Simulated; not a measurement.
**C2H5GeO (SMILES [OH][Ge]1[CH2][CH2]1) (doublet): density, localisation and related maps**

The calculation's input:

```
crystal:
  periodic: [false, false, false]
  atoms:
    - symbol: C
      position_ang: [0.117711, 0.754297, 0.056305]
    - symbol: C
      position_ang: [0.346083, 1.567607, -1.078942]
    - symbol: Ge
      position_ang: [1.900032, -0.181227, -1.137743]
    - symbol: O
      position_ang: [0.674280, -1.193792, -2.109670]
    - symbol: H
      position_ang: [1.135905, -1.936456, -2.548515]
    - symbol: H
      position_ang: [0.498102, 1.044257, 1.047418]
    - symbol: H
      position_ang: [-0.625457, -0.054807, 0.020055]
    - symbol: H
      position_ang: [0.909388, 2.509498, -0.997640]
    - symbol: H
      position_ang: [-0.217809, 1.397620, -2.007056]
basis:
  gaussian: {orbitals: def2-TZVPD}
magnetization: {spin_polarized: true, initial_magnetization: 1}
hamiltonian: {xc: pbe0}
output: {forces: true, orbitals: {seedname: orbitals}}
```

Run with:

```sh
dft run input.yaml --threads 2 --pin off --max-ram 4350MiB --events-out events.jsonl --progress --plain --runs-dir runs
```

Geometry: BLYP-D3(BJ)/def2-SVP.

Method: isolated molecule in a Gaussian basis; Kohn-Sham density functional theory, functional PBE0.

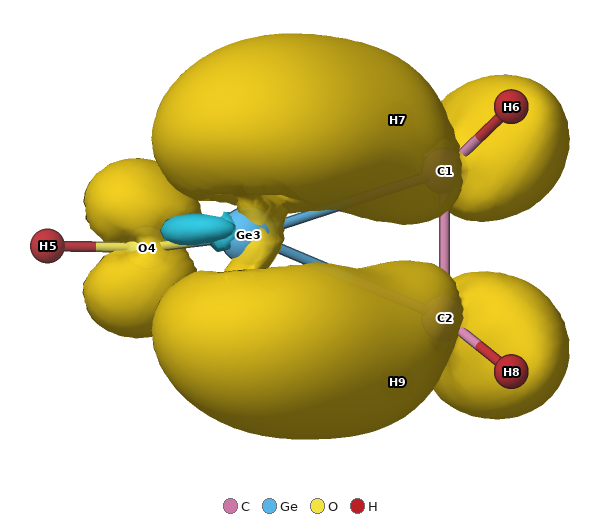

Figure 1. Isosurfaces of the spin density at +0.015 (yellow) and −0.015 e/Å³ (cyan), seen across its widest extent.

Which atoms carry the spin?

Answer. The unpaired spin (1 electron) lies mostly on Ge3 (about 0.5), C1 (about 0.2), C2 (about 0.2) and O4 (about 0.1), in electrons by Hirshfeld's partition.

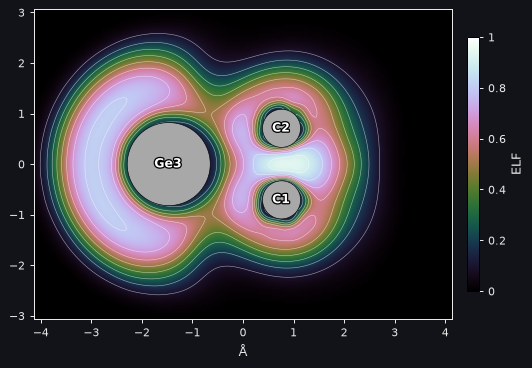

Figure 2. Electron localisation function on the plane of atoms C1, Ge3 and C2. Grey discs cover the atomic cores.

What does the map show?

Answer.
- The section cuts through C and Ge sites.
- C–C (1.42 Å): the ELF peaks at about 0.95 between the atoms (a covalent bond).
- C–Ge (2.34 Å): the ELF peaks at about 0.75 in the valence shell of C, 0.8 Å from its nucleus, and is about 0.50 at the midpoint.

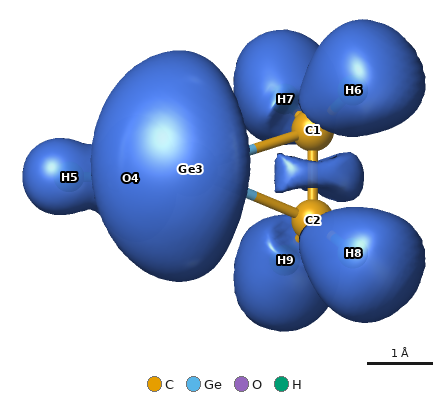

Figure 3. Isosurface of the electron localisation function at 0.75 (blue), seen across its widest extent. Only the valence region is drawn (cores and ρ < 0.01 e/Å³ removed).

Where are the electrons localised?

Answer. The ELF exceeds this value in one region between bonded C–C atoms (shared pairs), four regions around hydrogen nuclei, one lobe on Ge, pointing away from the bonds (non-bonding electrons) and one joined region spread over several atoms (H, O), in which their bonds and any lone pairs are merged. Along the contacts the grid gives the following. Ge–O (1.86 Å): the ELF peaks at about 0.85 in the valence shell of O, 0.6 Å from its nucleus, and is about 0.35 at the midpoint.

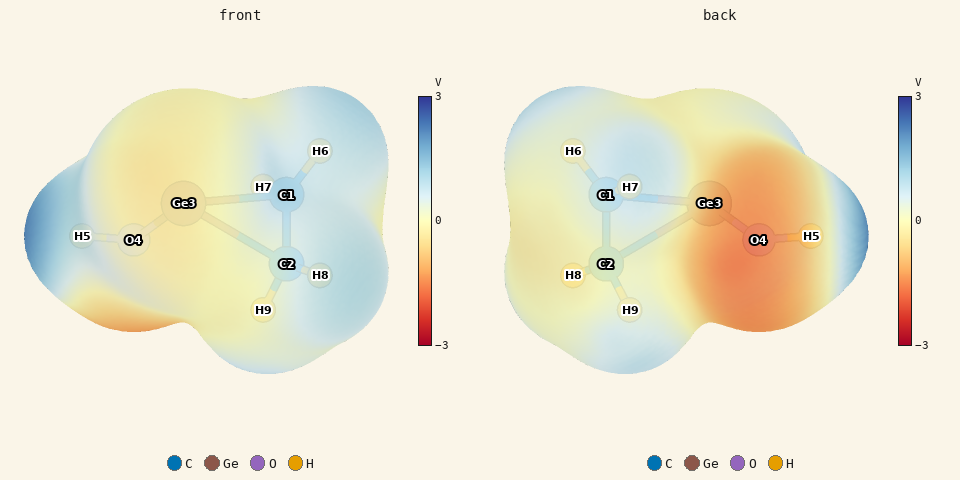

Figure 4. The molecular electrostatic potential painted on the density surface at 0.002 e/bohr³, seen from the front and from behind; the colour scale runs from red (negative) to blue (positive).

Where is the surface potential most negative and most positive?

Answer. The most negative region (about −1.6 V) lies over O4, the most positive (about +2.1 V) over H5. O4 is a likely acceptor of a hydrogen bond.

Timing: the run behind this (9 atoms in its input) needed 22 s of wall time on 2 threads of Intel Xeon at 2.5 GHz (Skylake/Cascade Lake). The host was shared, so the time is rough. The program was a development build.
